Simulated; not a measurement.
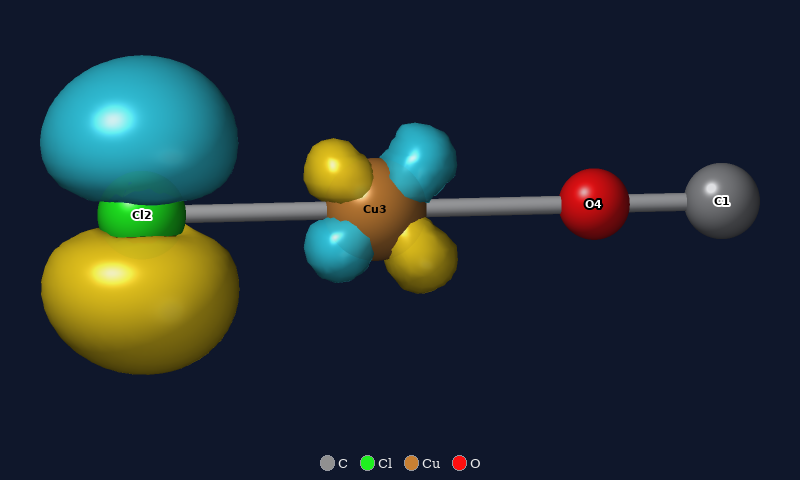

Figure. CClCuO. The HOMO at ±0.2 Å⁻³ᐟ² (yellow and cyan are the two phases), seen from one side.

Geometry: PBE0-D3(BJ)/def2-SVP.

Computed with isolated molecule in a Gaussian basis; Kohn-Sham density functional theory, functional PBE0.

What is the character of this orbital?

Its weight (Hirshfeld) is mainly on Cl2 (about 70 %) and Cu3 (about 30 %). It is one of a degenerate set, so its orientation is arbitrary. Its energy is −7.40 eV.

The run behind this (4 atoms in its input) took 26 s (wall time) on one thread of AMD EPYC (Zen 3). The host was shared with other jobs. The program was a development build.
